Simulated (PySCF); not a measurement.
**BSiNH₆O₂: geometry relaxation**

- system: BSiNH₆O₂
- method: PBE0-D3(BJ)/def2-SVPD geometry optimisation, gas phase (PySCF 2.14.0)

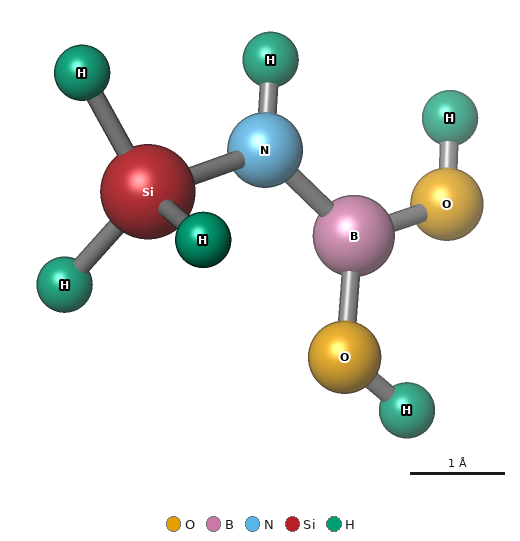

**Figure 1.** The starting structure (ball-and-stick view, seen at a tilt).

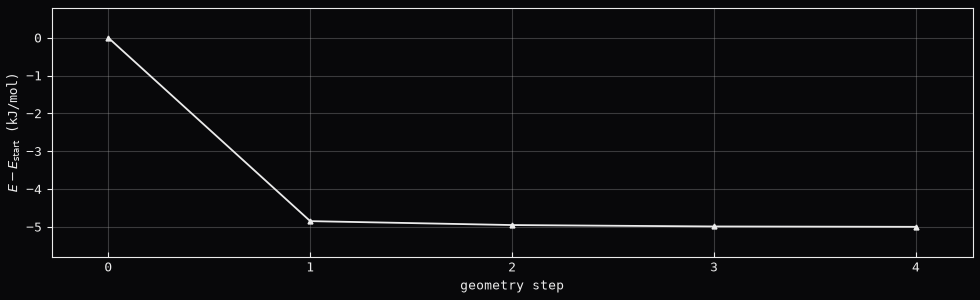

**Figure 2.** Progress of the relaxation, step by step (steps are counted from 0).

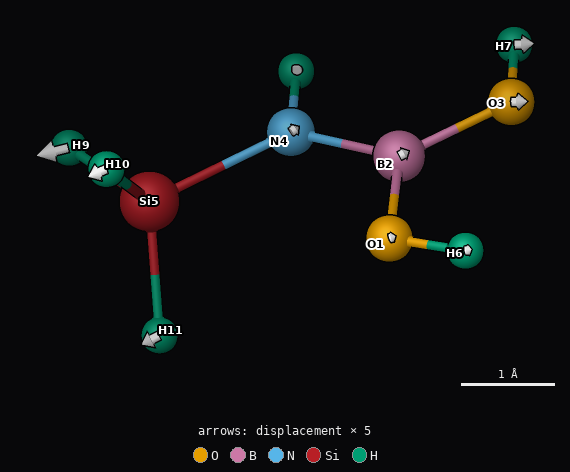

**Figure 3.** The starting structure with the displacements as white arrows, magnified 5 times (ball-and-stick view, seen at a tilt). The two geometries are laid on each other by the best rigid fit. H9 moves most after the best rigid fit: 0.078 Å. Largest moves by element: H 0.078 Å, O 0.040 Å, B 0.028 Å, N 0.025 Å, Si 0.015 Å. Among the contacts that change: Si5–H10 1.464 → 1.491 Å, Si5–H9 1.469 → 1.493 Å, N4–Si5 1.735 → 1.758 Å, O1–B2 1.359 → 1.371 Å. Among the angles that change: N4–Si5–H9 103.0° → 106.2°. The energy falls by 5.00 kJ/mol in 4 geometry steps. The largest force component goes from 0.52 to 0.011 eV/Å. (Atoms are counted from 1 in the order of the input.)

These pictures come from the run below.

Input file
```
{"job": {"xc": "PBE0", "basis": "def2-SVPD", "d3": "d3bj", "grid": 2, "kind": "geom"}, "charge": 0, "multiplicity": 1}
O     -0.986945     0.998420    -1.012852
B     -1.037161    -0.081279    -0.189116
O     -2.241519    -0.704144     0.003315
N      0.177896    -0.489339     0.419590
Si     1.695063     0.313467     0.167854
H     -1.837133     1.221850    -1.391384
H     -2.233705    -1.458342     0.588764
H      0.159231    -1.284831     1.034980
H      2.624358    -0.470706     0.991842
H      1.614684     1.698900     0.634338
H      2.065231     0.256005    -1.247330
```

The first line tells a small driver script what to run in PySCF; the rest is the geometry in Å.

Launch command:
```bash
OMP_NUM_THREADS=1 python <driver script> task.json out
```

Output
```
step   0  E = -522.70146285  max force = 0.010143
step   1  E = -522.70330922  max force = 0.002538
step   2  E = -522.70334864  max force = 0.001272
step   3  E = -522.70336279  max force = 0.000560
step   4  E = -522.70336660  max force = 0.000214
optimisation converged
```

Trajectory as extended XYZ (Å, eV, eV/Å), 5 frames, from step=0 to step=4
```
11
Properties=species:S:1:pos:R:3:forces:R:3 step=0 energy=-14223.43128
O    -0.9869    0.9984   -1.0129    0.0370   0.3531  -0.2633
B    -1.0372   -0.0813   -0.1891    0.0505  -0.3182   0.2599
O    -2.2415   -0.7041    0.0033   -0.3204   0.0653  -0.1280
N     0.1779   -0.4893    0.4196   -0.5050  -0.1601   0.0042
Si    1.6951    0.3135    0.1678   -0.1379  -0.2215   0.1366
H    -1.8371    1.2219   -1.3914   -0.0879   0.0463  -0.0572
H    -2.2337   -1.4583    0.5888    0.0184  -0.1077   0.0870
H     0.1592   -1.2848    1.0350    0.0723  -0.1426   0.1249
H     2.6244   -0.4707    0.9918    0.4945  -0.1102   0.2039
H     1.6147    1.6989    0.6343    0.1201   0.5216   0.1074
H     2.0652    0.2560   -1.2473    0.2585   0.0742  -0.4755
11
Properties=species:S:1:pos:R:3:forces:R:3 step=1 energy=-14223.48152
O    -1.0193    1.0093   -1.0152    0.0384  -0.0798   0.0729
B    -1.0652   -0.0840   -0.1853   -0.0893   0.1162  -0.1136
O    -2.2836   -0.6965   -0.0060    0.0426  -0.0189   0.0263
N     0.1565   -0.4916    0.4200    0.0407  -0.0462   0.0470
Si    1.7006    0.3081    0.1747    0.1305   0.0938  -0.0412
H    -1.8737    1.2307   -1.3906    0.0008  -0.0057   0.0047
H    -2.2823   -1.4559    0.5780   -0.0033   0.0054  -0.0055
H     0.1592   -1.2918    1.0372   -0.0191   0.0032  -0.0083
H     2.7080   -0.4388    0.9894   -0.0614  -0.0123  -0.0059
H     1.6743    1.7301    0.6296   -0.0364  -0.0385  -0.0028
H     2.1250    0.2811   -1.2567   -0.0435  -0.0173   0.0263
11
Properties=species:S:1:pos:R:3:forces:R:3 step=2 energy=-14223.48259
O    -0.9959    1.0092   -1.0082   -0.0654  -0.0380   0.0132
B    -1.0613   -0.0845   -0.1839    0.0153  -0.0373   0.0340
O    -2.2790   -0.6972   -0.0040   -0.0113   0.0485  -0.0395
N     0.1562   -0.4994    0.4259    0.0235  -0.0155   0.0183
Si    1.6929    0.3115    0.1698    0.0554   0.0200  -0.0021
H    -1.8448    1.2405   -1.3898   -0.0020   0.0148  -0.0116
H    -2.2778   -1.4569    0.5794    0.0095   0.0094  -0.0054
H     0.1583   -1.2997    1.0429   -0.0082   0.0109  -0.0118
H     2.6992   -0.4339    0.9833   -0.0014  -0.0048   0.0030
H     1.6503    1.7312    0.6239   -0.0079  -0.0038   0.0012
H     2.1012    0.2799   -1.2640   -0.0076  -0.0043   0.0006
11
Properties=species:S:1:pos:R:3:forces:R:3 step=3 energy=-14223.48298
O    -1.0044    1.0078   -1.0085    0.0182   0.0218  -0.0122
B    -1.0593   -0.0844   -0.1830   -0.0002  -0.0036   0.0039
O    -2.2792   -0.6926   -0.0072   -0.0081  -0.0214   0.0148
N     0.1605   -0.4978    0.4257   -0.0288   0.0099  -0.0137
Si    1.6989    0.3120    0.1704    0.0005  -0.0074   0.0057
H    -1.8557    1.2350   -1.3875    0.0049  -0.0015   0.0027
H    -2.2810   -1.4528    0.5753   -0.0035  -0.0062   0.0037
H     0.1615   -1.2980    1.0421   -0.0037  -0.0019  -0.0007
H     2.7003   -0.4373    0.9856    0.0124  -0.0002   0.0028
H     1.6535    1.7306    0.6255    0.0030   0.0086   0.0010
H     2.1043    0.2781   -1.2634    0.0053   0.0019  -0.0080
11
Properties=species:S:1:pos:R:3:forces:R:3 step=4 energy=-14223.48308
O    -1.0076    1.0091   -1.0098   -0.0064  -0.0004  -0.0005
B    -1.0623   -0.0836   -0.1840    0.0110   0.0075  -0.0034
O    -2.2801   -0.6956   -0.0047    0.0006   0.0007   0.0002
N     0.1588   -0.4947    0.4230    0.0004  -0.0047   0.0047
Si    1.7004    0.3113    0.1711   -0.0041   0.0011  -0.0021
H    -1.8589    1.2363   -1.3887    0.0010   0.0009   0.0000
H    -2.2784   -1.4556    0.5782   -0.0002  -0.0002   0.0000
H     0.1591   -1.2952    1.0391   -0.0002  -0.0054   0.0029
H     2.7007   -0.4395    0.9871   -0.0017   0.0002  -0.0009
H     1.6585    1.7304    0.6264   -0.0003   0.0002  -0.0004
H     2.1091    0.2779   -1.2624   -0.0001   0.0001  -0.0006
```

Key numbers

- outcome: converged
- total energy: −522.703367 hartree
- dipole moment: 2.05 D
- point group: Cs
- hardware: 1 CPU thread, shared host
- wall time: 35 s
- peak memory: 0.8 GiB

Hardware used: one thread of AMD EPYC 7R13. The machine was shared with other jobs.
